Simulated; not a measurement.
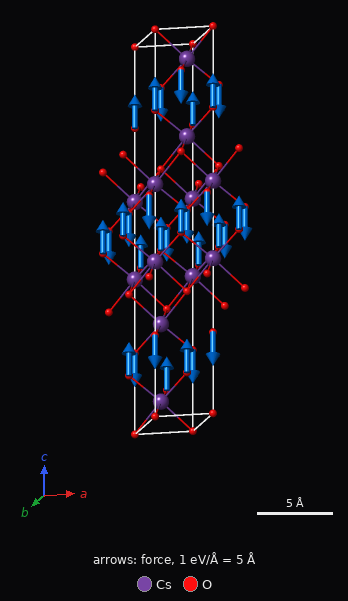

Starting geometry of a crystal of Cs2O3 (built on the tetradymite_166 type) (coarse preliminary run) with the computed forces as blue arrows. A ball-and-stick model of the conventional cell (3 times the calculation's cell), seen from a free direction. Lengths and directions refer to the drawn axes.

Case: tetradymite type (R-3m, No. 166).

These are results of an electronic-structure code, DFT PBE, scalar-relativistic, plane waves, PAW, not measurements.

The input:
```yaml
crystal:
  lattice:
    - [1.9644785336, 1.1341922101, 9.1063544958]
    - [-1.9644785336, 1.1341922101, 9.1063544958]
    - [0.0, -2.2683844203, 9.1063544958]
  atoms:
    - { symbol: Cs, position: [0.4, 0.4, 0.4], spin: 0.13 }
    - { symbol: Cs, position: [0.6, 0.6, 0.6], spin: 0.13 }
    - { symbol: O, position: [0.0, 0.0, 0.0], spin: 1.1 }
    - { symbol: O, position: [0.2095, 0.2095, 0.2095], spin: 1.5 }
    - { symbol: O, position: [0.7905, 0.7905, 0.7905], spin: 1.5 }
basis:
  ecutwfc: 420
kpoints:
  mp_grid: { grid: [6, 6, 6] }
hamiltonian:
  xc: pbe
scf:
  occupations: { method: gaussian, width: 0.1 }
  lower_state_search: "off"
output:
  forces: true
  stress: true
  eigenvalues: true
  populations: true
magnetization:
  spin_polarized: true
relax:
  adjacent_minimum: "off"
  f_tol: 0.04
  max_steps: 70
  cell: { stress_tol: 0.4 }
```

Launched with:
```bash
dft run input.yaml --threads 1 --pin off --max-ram 2560MiB --backend cpu --events-out ev --progress --plain --runs-dir out
```

### What follows when this structure is relaxed?

It isn't relaxed: the largest force vector, on O atoms, is 0.48 eV/Å. The atoms end up moving mostly along the starting forces (cosine between the two patterns 0.94). After 6 accepted moves (7 points after the start) the energy has fallen by 248 meV per atom. The largest force component goes from 0.48 to 0.01 eV/Å. Pressure: 2.75 GPa at the start and 0.19 GPa at the end. The SCF was repeated once at an unchanged geometry on a basis and grid sized afresh for the cell, which shifted the energy by 5.8 meV per atom at most. The largest moves relative to the cell, 0.76 Å, are those of O4 and O5. O4 goes along −c. By element the largest moves are O 0.76 Å, Cs 0.37 Å. The volume changes by −0.3 %, with a = b 3.929 → 4.179 Å (+6.4 %), c 27.319 → 24.065 Å (−11.9 %). Near-neighbour distances that change, for instance: Cs1–O4 4.514 → 3.339 Å, Cs1–O5 2.754 → 2.986 Å, Cs1–O3 2.909 → 3.119 Å. New bonds form: Cs1–O4 (4.51 → 3.34 Å), Cs2–O5 (4.51 → 3.34 Å). Bond angles that change, for instance: Cs2–O4–Cs2 91.0° → 88.8°, O4–Cs2–O4 91.0° → 88.8°. The space group stays R-3m (No. 166). The run took 3.9 min on 1 thread of Intel(R) Xeon(R) Platinum 8259CL CPU @ 2.50GHz (Skylake/Cascade Lake), on a shared host, peak memory 0.54 GiB.
